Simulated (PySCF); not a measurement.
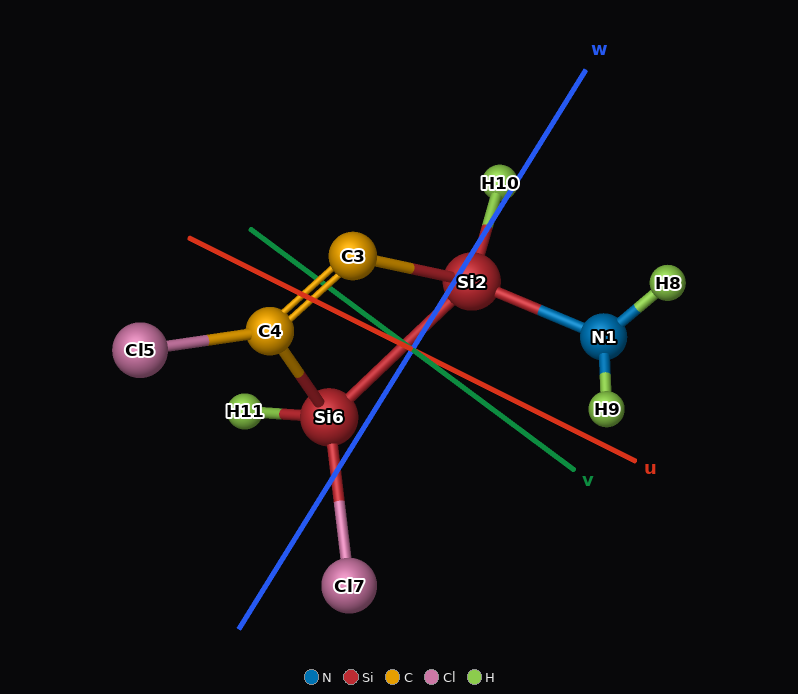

The lines u, v and w are the principal axes of the g tensor. State: neutral, doublet. Computed geometry: GFN2-xTB optimisation. No frequency run is at hand to confirm it as a minimum. Properties computed with UKS B3LYP, pcH-1 on C Cl H N Si, non-relativistic, mean-field spin-orbit, GIAO (PySCF 2.14.0).

**Along which axis does g lie farthest from the free-electron value?**

Along v: the shift is −5022 ppm.

Give the principal values and shifts.

```csv
axis,g,shift (ppm)
u,2.00347,1146
v,1.99730,−5022
w,1.99964,−2678
```

The geometry is semi-empirical. Around Si such bond lengths and angles can be off by a tenth of an ångström or more and by several degrees, and values that hang on the shape move with them.

Cost: the PySCF run behind this (11 atoms in its input) took 2.2 min on one thread of Arm Neoverse N1, with a peak memory of 0.97 GiB. The host was shared with other jobs.
